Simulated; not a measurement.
Al2NH5O2: molecular dynamics (part 1 of 5)

The run: molecular dynamics of Al2NH5O2. Method and program: RKS PBE/def2-SVP.

It belongs to a series of runs on one base structure; here: dynamics from the highest image of the converged band. Figures and captions count atoms from 1; the log counts them from 0 in places.

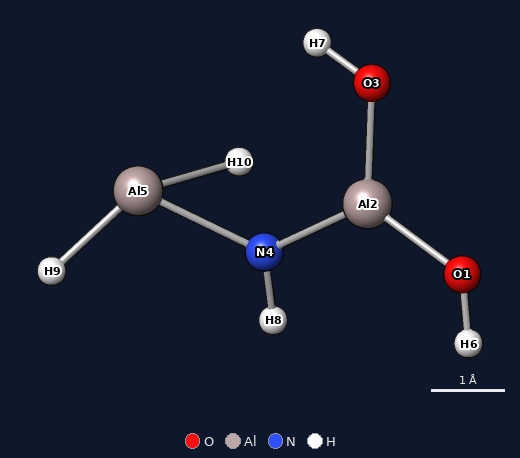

Figure 1. The input geometry (ball-and-stick view, seen at a tilt; atoms are numbered from 1 in the order of the input). Sticks mark near contacts.

The input:
```yaml
crystal:
  periodic: [false, false, false]
  atoms:
    - { symbol: O, position_ang: [-0.752791, -0.684882, 2.413773] }
    - { symbol: Al, position_ang: [0.176083, -0.223971, 1.056067] }
    - { symbol: O, position_ang: [1.794479, 0.248778, 1.338118] }
    - { symbol: "N", position_ang: [-0.479232, -0.264676, -0.673983] }
    - { symbol: Al, position_ang: [0.21649, 1.04019, -1.939502] }
    - { symbol: H, position_ang: [-1.679843, -0.962317, 2.394478] }
    - { symbol: H, position_ang: [2.319599, 0.533348, 0.568412] }
    - { symbol: H, position_ang: [-1.362847, -0.793634, -0.832949] }
    - { symbol: H, position_ang: [-0.951752, 1.53098, -2.960089] }
    - { symbol: H, position_ang: [0.802814, -0.474818, -1.361525] }
basis:
  gaussian: { orbitals: def2-SVP }
hamiltonian:
  xc: pbe
md:
  timestep: 0.5
  n_steps: 200
  ensemble: nve
  temperature: 300.0
  initial_velocities: maxwell_boltzmann
  seed: 5809
```

Launch command:
```bash
dft run input.yaml --threads 2 --pin off --max-ram 3072MiB --backend cpu --events-out ev --progress --plain --runs-dir out
```

Log:
```
Engine: dft, x86_64-unknown-linux-gnu
Functional definition: PBE
  parameter kappa = 0.804
  parameter beta = 0.06672455060314922
  exchange = pbe_x(kappa = kappa, mu = beta*pi^2/3)
  correlation = pbe_c(beta = beta)
1134 factors; their error is unknown
mean field evaluation 1: about -18814.9693 eV, gradient 1.1e2 eV
mean field evaluation 2: about -18624.1129 eV, gradient 2.6e2 eV
mean field evaluation 4: about -18834.2020 eV, gradient 4.3e1 eV
mean field evaluation 8: about -18838.6651 eV, gradient 9.4e-1 eV
mean field evaluation 16: about -18838.6162 eV, gradient 1.9e-3 eV
mean field -18838.61624806 eV, -692.3063778434 hartree, gradient 2.8e-5 eV, S^2 0.000000; 0 other end points of the search recorded, 0 dependent functions left out
the calculation of the forces begins
reference -18838.61629470 eV, -692.3063795576 hartree; 27, 27 occupied and 76, 76 virtual orbitals, 1134 factors
md step     0: t =     0.00 fs  T =   300.0 K  F+E_penalty+E_count = -18838.61624806 eV  E_kin = 0.310224 eV  conserved = -18838.30602406 eV  (32 SCF iters)
these checks for a lower state are left out or cut short: starts, cluster_reference, orbital_swaps, neighbouring_geometries, increment
1134 factors; their error is unknown
mean field -18838.61220179 eV, -692.3062291458 hartree, gradient 1.9e-5 eV, S^2 0.000000; 0 other end points of the search recorded, 0 dependent functions left out
the calculation of the forces begins
reference -18838.61224840 eV, -692.3062308588 hartree; 27, 27 occupied and 76, 76 virtual orbitals, 1134 factors
md step     1: t =     0.50 fs  T =   296.2 K  F+E_penalty+E_count = -18838.61220179 eV  E_kin = 0.306252 eV  conserved = -18838.30594962 eV  (32 SCF iters)
[... from here on the SCF iterations and repeated set-up lines of each step are left out, up to the last step ...]
md step     2: t =     1.00 fs  T =   285.6 K  F+E_penalty+E_count = -18838.60112212 eV  E_kin = 0.295346 eV  conserved = -18838.30577655 eV  (32 SCF iters)
md step     3: t =     1.50 fs  T =   270.8 K  F+E_penalty+E_count = -18838.58564611 eV  E_kin = 0.280070 eV  conserved = -18838.30557570 eV  (32 SCF iters)
md step     4: t =     2.00 fs  T =   254.7 K  F+E_penalty+E_count = -18838.56883933 eV  E_kin = 0.263403 eV  conserved = -18838.30543639 eV  (32 SCF iters)
md step     5: t =     2.50 fs  T =   239.3 K  F+E_penalty+E_count = -18838.55284696 eV  E_kin = 0.247437 eV  conserved = -18838.30540950 eV  (33 SCF iters)
md step     6: t =     3.00 fs  T =   225.0 K  F+E_penalty+E_count = -18838.53812504 eV  E_kin = 0.232652 eV  conserved = -18838.30547340 eV  (33 SCF iters)
md step     7: t =     3.50 fs  T =   211.0 K  F+E_penalty+E_count = -18838.52375024 eV  E_kin = 0.218196 eV  conserved = -18838.30555391 eV  (32 SCF iters)
md step     8: t =     4.00 fs  T =   196.3 K  F+E_penalty+E_count = -18838.50852228 eV  E_kin = 0.202944 eV  conserved = -18838.30557878 eV  (32 SCF iters)
md step     9: t =     4.50 fs  T =   180.4 K  F+E_penalty+E_count = -18838.49206342 eV  E_kin = 0.186544 eV  conserved = -18838.30551920 eV  (32 SCF iters)
md step    10: t =     5.00 fs  T =   164.3 K  F+E_penalty+E_count = -18838.47528326 eV  E_kin = 0.169889 eV  conserved = -18838.30539433 eV  (31 SCF iters)
md step    11: t =     5.50 fs  T =   149.8 K  F+E_penalty+E_count = -18838.46011131 eV  E_kin = 0.154861 eV  conserved = -18838.30524996 eV  (32 SCF iters)
md step    12: t =     6.00 fs  T =   138.9 K  F+E_penalty+E_count = -18838.44879801 eV  E_kin = 0.143664 eV  conserved = -18838.30513382 eV  (33 SCF iters)
md step    13: t =     6.50 fs  T =   133.5 K  F+E_penalty+E_count = -18838.44316141 eV  E_kin = 0.138081 eV  conserved = -18838.30508061 eV  (33 SCF iters)
md step    14: t =     7.00 fs  T =   134.4 K  F+E_penalty+E_count = -18838.44403498 eV  E_kin = 0.138931 eV  conserved = -18838.30510403 eV  (33 SCF iters)
md step    15: t =     7.50 fs  T =   141.0 K  F+E_penalty+E_count = -18838.45104106 eV  E_kin = 0.145844 eV  conserved = -18838.30519656 eV  (31 SCF iters)
md step    16: t =     8.00 fs  T =   152.2 K  F+E_penalty+E_count = -18838.46272068 eV  E_kin = 0.157392 eV  conserved = -18838.30532875 eV  (31 SCF iters)
md step    17: t =     8.50 fs  T =   165.9 K  F+E_penalty+E_count = -18838.47701211 eV  E_kin = 0.171558 eV  conserved = -18838.30545421 eV  (31 SCF iters)
md step    18: t =     9.00 fs  T =   180.3 K  F+E_penalty+E_count = -18838.49199352 eV  E_kin = 0.186472 eV  conserved = -18838.30552129 eV  (31 SCF iters)
md step    19: t =     9.50 fs  T =   194.6 K  F+E_penalty+E_count = -18838.50668664 eV  E_kin = 0.201192 eV  conserved = -18838.30549487 eV  (30 SCF iters)
md step    20: t =    10.00 fs  T =   209.1 K  F+E_penalty+E_count = -18838.52157799 eV  E_kin = 0.216197 eV  conserved = -18838.30538075 eV  (32 SCF iters)
md step    21: t =    10.50 fs  T =   225.6 K  F+E_penalty+E_count = -18838.53850231 eV  E_kin = 0.233269 eV  conserved = -18838.30523286 eV  (31 SCF iters)
md step    22: t =    11.00 fs  T =   246.3 K  F+E_penalty+E_count = -18838.55980358 eV  E_kin = 0.254677 eV  conserved = -18838.30512654 eV  (30 SCF iters)
md step    23: t =    11.50 fs  T =   272.8 K  F+E_penalty+E_count = -18838.58719052 eV  E_kin = 0.282082 eV  conserved = -18838.30510892 eV  (31 SCF iters)
md step    24: t =    12.00 fs  T =   305.5 K  F+E_penalty+E_count = -18838.62103502 eV  E_kin = 0.315872 eV  conserved = -18838.30516266 eV  (31 SCF iters)
md step    25: t =    12.50 fs  T =   343.7 K  F+E_penalty+E_count = -18838.66063010 eV  E_kin = 0.355411 eV  conserved = -18838.30521947 eV  (31 SCF iters)
md step    26: t =    13.00 fs  T =   386.8 K  F+E_penalty+E_count = -18838.70522052 eV  E_kin = 0.400013 eV  conserved = -18838.30520777 eV  (31 SCF iters)
md step    27: t =    13.50 fs  T =   435.2 K  F+E_penalty+E_count = -18838.75509852 eV  E_kin = 0.450003 eV  conserved = -18838.30509582 eV  (31 SCF iters)
md step    28: t =    14.00 fs  T =   490.5 K  F+E_penalty+E_count = -18838.81211759 eV  E_kin = 0.507215 eV  conserved = -18838.30490211 eV  (31 SCF iters)
md step    29: t =    14.50 fs  T =   555.8 K  F+E_penalty+E_count = -18838.87943913 eV  E_kin = 0.574759 eV  conserved = -18838.30467999 eV  (31 SCF iters)
md step    30: t =    15.00 fs  T =   634.6 K  F+E_penalty+E_count = -18838.96072234 eV  E_kin = 0.656227 eV  conserved = -18838.30449518 eV  (30 SCF iters)
md step    31: t =    15.50 fs  T =   729.8 K  F+E_penalty+E_count = -18839.05909789 eV  E_kin = 0.754688 eV  conserved = -18838.30440975 eV  (30 SCF iters)
md step    32: t =    16.00 fs  T =   843.0 K  F+E_penalty+E_count = -18839.17620504 eV  E_kin = 0.871735 eV  conserved = -18838.30446968 eV  (31 SCF iters)
md step    33: t =    16.50 fs  T =   973.6 K  F+E_penalty+E_count = -18839.31149203 eV  E_kin = 1.006794 eV  conserved = -18838.30469765 eV  (30 SCF iters)
md step    34: t =    17.00 fs  T =  1118.7 K  F+E_penalty+E_count = -18839.46192015 eV  E_kin = 1.156839 eV  conserved = -18838.30508113 eV  (30 SCF iters)
md step    35: t =    17.50 fs  T =  1273.3 K  F+E_penalty+E_count = -18839.62221180 eV  E_kin = 1.316643 eV  conserved = -18838.30556847 eV  (30 SCF iters)
md step    36: t =    18.00 fs  T =  1430.8 K  F+E_penalty+E_count = -18839.78568026 eV  E_kin = 1.479601 eV  conserved = -18838.30607890 eV  (31 SCF iters)
md step    37: t =    18.50 fs  T =  1584.9 K  F+E_penalty+E_count = -18839.94545382 eV  E_kin = 1.638921 eV  conserved = -18838.30653311 eV  (31 SCF iters)
md step    38: t =    19.00 fs  T =  1729.8 K  F+E_penalty+E_count = -18840.09563145 eV  E_kin = 1.788744 eV  conserved = -18838.30688729 eV  (31 SCF iters)
md step    39: t =    19.50 fs  T =  1861.3 K  F+E_penalty+E_count = -18840.23184893 eV  E_kin = 1.924697 eV  conserved = -18838.30715238 eV  (30 SCF iters)
md step    40: t =    20.00 fs  T =  1976.3 K  F+E_penalty+E_count = -18840.35100517 eV  E_kin = 2.043627 eV  conserved = -18838.30737798 eV  (30 SCF iters)
md step    41: t =    20.50 fs  T =  2072.3 K  F+E_penalty+E_count = -18840.45047158 eV  E_kin = 2.142878 eV  conserved = -18838.30759392 eV  (31 SCF iters)
md step    42: t =    21.00 fs  T =  2146.7 K  F+E_penalty+E_count = -18840.52760608 eV  E_kin = 2.219830 eV  conserved = -18838.30777577 eV  (30 SCF iters)
md step    43: t =    21.50 fs  T =  2197.4 K  F+E_penalty+E_count = -18840.58010362 eV  E_kin = 2.272242 eV  conserved = -18838.30786192 eV  (30 SCF iters)
md step    44: t =    22.00 fs  T =  2223.3 K  F+E_penalty+E_count = -18840.60692687 eV  E_kin = 2.299121 eV  conserved = -18838.30780572 eV  (30 SCF iters)
md step    45: t =    22.50 fs  T =  2225.6 K  F+E_penalty+E_count = -18840.60906770 eV  E_kin = 2.301461 eV  conserved = -18838.30760715 eV  (30 SCF iters)
md step    46: t =    23.00 fs  T =  2207.1 K  F+E_penalty+E_count = -18840.58961619 eV  E_kin = 2.282306 eV  conserved = -18838.30731036 eV  (30 SCF iters)
md step    47: t =    23.50 fs  T =  2172.1 K  F+E_penalty+E_count = -18840.55313821 eV  E_kin = 2.246159 eV  conserved = -18838.30697899 eV  (30 SCF iters)
md step    48: t =    24.00 fs  T =  2125.6 K  F+E_penalty+E_count = -18840.50470416 eV  E_kin = 2.198028 eV  conserved = -18838.30667641 eV  (30 SCF iters)
md step    49: t =    24.50 fs  T =  2071.9 K  F+E_penalty+E_count = -18840.44891532 eV  E_kin = 2.142468 eV  conserved = -18838.30644737 eV  (30 SCF iters)
md step    50: t =    25.00 fs  T =  2014.2 K  F+E_penalty+E_count = -18840.38919965 eV  E_kin = 2.082888 eV  conserved = -18838.30631196 eV  (31 SCF iters)
md step    51: t =    25.50 fs  T =  1954.6 K  F+E_penalty+E_count = -18840.32749765 eV  E_kin = 2.021234 eV  conserved = -18838.30626345 eV  (31 SCF iters)
md step    52: t =    26.00 fs  T =  1893.6 K  F+E_penalty+E_count = -18840.26437007 eV  E_kin = 1.958099 eV  conserved = -18838.30627087 eV  (31 SCF iters)
md step    53: t =    26.50 fs  T =  1830.8 K  F+E_penalty+E_count = -18840.19950231 eV  E_kin = 1.893218 eV  conserved = -18838.30628437 eV  (31 SCF iters)
md step    54: t =    27.00 fs  T =  1766.1 K  F+E_penalty+E_count = -18840.13250239 eV  E_kin = 1.826253 eV  conserved = -18838.30624975 eV  (31 SCF iters)
md step    55: t =    27.50 fs  T =  1699.7 K  F+E_penalty+E_count = -18840.06374054 eV  E_kin = 1.757605 eV  conserved = -18838.30613594 eV  (31 SCF iters)
md step    56: t =    28.00 fs  T =  1633.2 K  F+E_penalty+E_count = -18839.99480755 eV  E_kin = 1.688846 eV  conserved = -18838.30596181 eV  (31 SCF iters)
md step    57: t =    28.50 fs  T =  1568.9 K  F+E_penalty+E_count = -18839.92819511 eV  E_kin = 1.622396 eV  conserved = -18838.30579911 eV  (30 SCF iters)
md step    58: t =    29.00 fs  T =  1509.1 K  F+E_penalty+E_count = -18839.86620935 eV  E_kin = 1.560481 eV  conserved = -18838.30572823 eV  (30 SCF iters)
md step    59: t =    29.50 fs  T =  1454.4 K  F+E_penalty+E_count = -18839.80978090 eV  E_kin = 1.504005 eV  conserved = -18838.30577587 eV  (30 SCF iters)
md step    60: t =    30.00 fs  T =  1404.3 K  F+E_penalty+E_count = -18839.75807923 eV  E_kin = 1.452189 eV  conserved = -18838.30589045 eV  (29 SCF iters)
md step    61: t =    30.50 fs  T =  1357.1 K  F+E_penalty+E_count = -18839.70928381 eV  E_kin = 1.403303 eV  conserved = -18838.30598054 eV  (30 SCF iters)
md step    62: t =    31.00 fs  T =  1311.3 K  F+E_penalty+E_count = -18839.66196191 eV  E_kin = 1.355984 eV  conserved = -18838.30597790 eV  (30 SCF iters)
md step    63: t =    31.50 fs  T =  1267.1 K  F+E_penalty+E_count = -18839.61612540 eV  E_kin = 1.310254 eV  conserved = -18838.30587138 eV  (29 SCF iters)
md step    64: t =    32.00 fs  T =  1225.9 K  F+E_penalty+E_count = -18839.57342657 eV  E_kin = 1.267726 eV  conserved = -18838.30570023 eV  (30 SCF iters)
md step    65: t =    32.50 fs  T =  1190.5 K  F+E_penalty+E_count = -18839.53657555 eV  E_kin = 1.231051 eV  conserved = -18838.30552436 eV  (30 SCF iters)
md step    66: t =    33.00 fs  T =  1163.4 K  F+E_penalty+E_count = -18839.50841081 eV  E_kin = 1.203013 eV  conserved = -18838.30539756 eV  (29 SCF iters)
md step    67: t =    33.50 fs  T =  1146.6 K  F+E_penalty+E_count = -18839.49103537 eV  E_kin = 1.185681 eV  conserved = -18838.30535421 eV  (31 SCF iters)
md step    68: t =    34.00 fs  T =  1141.0 K  F+E_penalty+E_count = -18839.48525306 eV  E_kin = 1.179847 eV  conserved = -18838.30540593 eV  (31 SCF iters)
md step    69: t =    34.50 fs  T =  1145.8 K  F+E_penalty+E_count = -18839.49039196 eV  E_kin = 1.184853 eV  conserved = -18838.30553867 eV  (30 SCF iters)
md step    70: t =    35.00 fs  T =  1159.3 K  F+E_penalty+E_count = -18839.50454377 eV  E_kin = 1.198828 eV  conserved = -18838.30571581 eV  (30 SCF iters)
md step    71: t =    35.50 fs  T =  1179.1 K  F+E_penalty+E_count = -18839.52516906 eV  E_kin = 1.219281 eV  conserved = -18838.30588762 eV  (30 SCF iters)
md step    72: t =    36.00 fs  T =  1202.9 K  F+E_penalty+E_count = -18839.54988361 eV  E_kin = 1.243866 eV  conserved = -18838.30601734 eV  (30 SCF iters)
md step    73: t =    36.50 fs  T =  1229.0 K  F+E_penalty+E_count = -18839.57702065 eV  E_kin = 1.270905 eV  conserved = -18838.30611559 eV  (30 SCF iters)
md step    74: t =    37.00 fs  T =  1256.4 K  F+E_penalty+E_count = -18839.60546172 eV  E_kin = 1.299207 eV  conserved = -18838.30625507 eV  (30 SCF iters)
md step    75: t =    37.50 fs  T =  1283.3 K  F+E_penalty+E_count = -18839.63354310 eV  E_kin = 1.327007 eV  conserved = -18838.30653644 eV  (30 SCF iters)
md step    76: t =    38.00 fs  T =  1306.1 K  F+E_penalty+E_count = -18839.65759011 eV  E_kin = 1.350583 eV  conserved = -18838.30700675 eV  (30 SCF iters)
md step    77: t =    38.50 fs  T =  1318.8 K  F+E_penalty+E_count = -18839.67128692 eV  E_kin = 1.363698 eV  conserved = -18838.30758873 eV  (29 SCF iters)
md step    78: t =    39.00 fs  T =  1314.0 K  F+E_penalty+E_count = -18839.66689816 eV  E_kin = 1.358814 eV  conserved = -18838.30808384 eV  (30 SCF iters)
md step    79: t =    39.50 fs  T =  1286.2 K  F+E_penalty+E_count = -18839.63825556 eV  E_kin = 1.330002 eV  conserved = -18838.30825333 eV  (30 SCF iters)
md step    80: t =    40.00 fs  T =  1234.3 K  F+E_penalty+E_count = -18839.58429818 eV  E_kin = 1.276380 eV  conserved = -18838.30791858 eV  (30 SCF iters)
md step    81: t =    40.50 fs  T =  1164.9 K  F+E_penalty+E_count = -18839.51163277 eV  E_kin = 1.204586 eV  conserved = -18838.30704681 eV  (29 SCF iters)
md step    82: t =    41.00 fs  T =  1091.8 K  F+E_penalty+E_count = -18839.43481271 eV  E_kin = 1.129003 eV  conserved = -18838.30580991 eV  (28 SCF iters)
md step    83: t =    41.50 fs  T =  1033.7 K  F+E_penalty+E_count = -18839.37348599 eV  E_kin = 1.068895 eV  conserved = -18838.30459054 eV  (29 SCF iters)
md step    84: t =    42.00 fs  T =  1008.3 K  F+E_penalty+E_count = -18839.34652275 eV  E_kin = 1.042661 eV  conserved = -18838.30386185 eV  (29 SCF iters)
md step    85: t =    42.50 fs  T =  1026.1 K  F+E_penalty+E_count = -18839.36498911 eV  E_kin = 1.061032 eV  conserved = -18838.30395749 eV  (29 SCF iters)
md step    86: t =    43.00 fs  T =  1085.5 K  F+E_penalty+E_count = -18839.42732176 eV  E_kin = 1.122458 eV  conserved = -18838.30486378 eV  (29 SCF iters)
md step    87: t =    43.50 fs  T =  1173.4 K  F+E_penalty+E_count = -18839.51959932 eV  E_kin = 1.213386 eV  conserved = -18838.30621302 eV  (29 SCF iters)
md step    88: t =    44.00 fs  T =  1270.2 K  F+E_penalty+E_count = -18839.62096885 eV  E_kin = 1.313476 eV  conserved = -18838.30749289 eV  (29 SCF iters)
md step    89: t =    44.50 fs  T =  1356.7 K  F+E_penalty+E_count = -18839.71124920 eV  E_kin = 1.402942 eV  conserved = -18838.30830718 eV  (29 SCF iters)
md step    90: t =    45.00 fs  T =  1420.0 K  F+E_penalty+E_count = -18839.77692798 eV  E_kin = 1.468402 eV  conserved = -18838.30852604 eV  (29 SCF iters)
md step    91: t =    45.50 fs  T =  1455.4 K  F+E_penalty+E_count = -18839.81327733 eV  E_kin = 1.505001 eV  conserved = -18838.30827660 eV  (29 SCF iters)
md step    92: t =    46.00 fs  T =  1464.9 K  F+E_penalty+E_count = -18839.82262208 eV  E_kin = 1.514802 eV  conserved = -18838.30782004 eV  (29 SCF iters)
md step    93: t =    46.50 fs  T =  1453.6 K  F+E_penalty+E_count = -18839.81056863 eV  E_kin = 1.503181 eV  conserved = -18838.30738788 eV  (29 SCF iters)
md step    94: t =    47.00 fs  T =  1426.9 K  F+E_penalty+E_count = -18839.78261445 eV  E_kin = 1.475545 eV  conserved = -18838.30706973 eV  (31 SCF iters)
md step    95: t =    47.50 fs  T =  1388.6 K  F+E_penalty+E_count = -18839.74278543 eV  E_kin = 1.435964 eV  conserved = -18838.30682163 eV  (30 SCF iters)
md step    96: t =    48.00 fs  T =  1341.9 K  F+E_penalty+E_count = -18839.69423321 eV  E_kin = 1.387673 eV  conserved = -18838.30656007 eV  (31 SCF iters)
md step    97: t =    48.50 fs  T =  1290.2 K  F+E_penalty+E_count = -18839.64045800 eV  E_kin = 1.334213 eV  conserved = -18838.30624504 eV  (31 SCF iters)
md step    98: t =    49.00 fs  T =  1237.8 K  F+E_penalty+E_count = -18839.58591231 eV  E_kin = 1.280012 eV  conserved = -18838.30590041 eV  (31 SCF iters)
md step    99: t =    49.50 fs  T =  1189.5 K  F+E_penalty+E_count = -18839.53563759 eV  E_kin = 1.230052 eV  conserved = -18838.30558591 eV  (30 SCF iters)
md step   100: t =    50.00 fs  T =  1149.8 K  F+E_penalty+E_count = -18839.49431549 eV  E_kin = 1.188953 eV  conserved = -18838.30536260 eV  (31 SCF iters)
md step   101: t =    50.50 fs  T =  1121.8 K  F+E_penalty+E_count = -18839.46528169 eV  E_kin = 1.160014 eV  conserved = -18838.30526797 eV  (31 SCF iters)
md step   102: t =    51.00 fs  T =  1106.9 K  F+E_penalty+E_count = -18839.44990687 eV  E_kin = 1.144602 eV  conserved = -18838.30530458 eV  (31 SCF iters)
md step   103: t =    51.50 fs  T =  1104.5 K  F+E_penalty+E_count = -18839.44754420 eV  E_kin = 1.142108 eV  conserved = -18838.30543670 eV  (33 SCF iters)
md step   104: t =    52.00 fs  T =  1112.6 K  F+E_penalty+E_count = -18839.45609855 eV  E_kin = 1.150505 eV  conserved = -18838.30559401 eV  (31 SCF iters)
md step   105: t =    52.50 fs  T =  1129.0 K  F+E_penalty+E_count = -18839.47313696 eV  E_kin = 1.167448 eV  conserved = -18838.30568883 eV  (31 SCF iters)
md step   106: t =    53.00 fs  T =  1152.3 K  F+E_penalty+E_count = -18839.49724285 eV  E_kin = 1.191590 eV  conserved = -18838.30565272 eV  (30 SCF iters)
md step   107: t =    53.50 fs  T =  1183.2 K  F+E_penalty+E_count = -18839.52903763 eV  E_kin = 1.223558 eV  conserved = -18838.30547997 eV  (31 SCF iters)
md step   108: t =    54.00 fs  T =  1224.2 K  F+E_penalty+E_count = -18839.57120044 eV  E_kin = 1.265949 eV  conserved = -18838.30525147 eV  (31 SCF iters)
md step   109: t =    54.50 fs  T =  1278.5 K  F+E_penalty+E_count = -18839.62719983 eV  E_kin = 1.322104 eV  conserved = -18838.30509547 eV  (30 SCF iters)
md step   110: t =    55.00 fs  T =  1348.3 K  F+E_penalty+E_count = -18839.69934779 eV  E_kin = 1.394245 eV  conserved = -18838.30510325 eV  (29 SCF iters)
md step   111: t =    55.50 fs  T =  1433.3 K  F+E_penalty+E_count = -18839.78743226 eV  E_kin = 1.482162 eV  conserved = -18838.30527069 eV  (29 SCF iters)
md step   112: t =    56.00 fs  T =  1531.1 K  F+E_penalty+E_count = -18839.88877634 eV  E_kin = 1.583251 eV  conserved = -18838.30552534 eV  (30 SCF iters)
md step   113: t =    56.50 fs  T =  1637.7 K  F+E_penalty+E_count = -18839.99934325 eV  E_kin = 1.693536 eV  conserved = -18838.30580693 eV  (30 SCF iters)
md step   114: t =    57.00 fs  T =  1749.0 K  F+E_penalty+E_count = -18840.11472128 eV  E_kin = 1.808603 eV  conserved = -18838.30611833 eV  (30 SCF iters)
```

The PBE/def2-SVP dynamics run behind this (10 atoms in its input) took 4.4 min of wall time on 2 threads of Intel Xeon Platinum 8488C (Sapphire Rapids), with a peak memory of 0.16 GiB. The host was shared, and the program was a development build.
